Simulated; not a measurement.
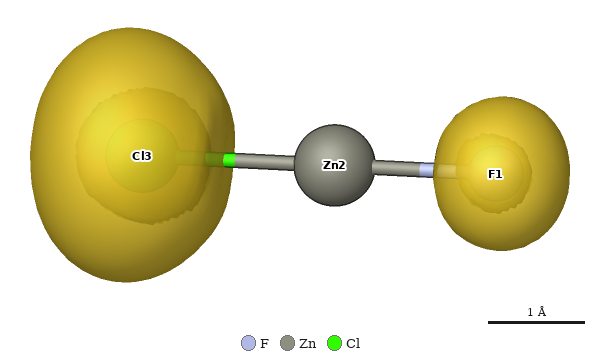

*ClFZn. Isosurface of the ELF at 0.75 (yellow), seen from one side. Only the valence region is drawn (cores and ρ < 0.01 e/Å³ removed).*

Geometry: PBE0-D4/def2-TZVP.

All numbers below come from RKS PBE0-D4/def2-TZVPP.

Q: Describe the localisation domains.

A: The surface consists of one region wrapped around Cl (its valence shell) and one region wrapped around F (its valence shell).

Values along some short contacts:
Zn–F (1.74 Å): the ELF peaks at about 0.80 in the valence shell of F, 0.5 Å from its nucleus, and is about 0.15 at the midpoint. Zn–Cl (2.07 Å): the ELF peaks at about 0.80 in the valence shell of Cl, 0.8 Å from its nucleus, and is about 0.50 at the midpoint.

Cost: the PBE0-D4/def2-TZVPP single point behind this (3 atoms in its input) took 1 s of wall time on 4 threads of Arm Neoverse V1. The host was shared, and the program was a development build.
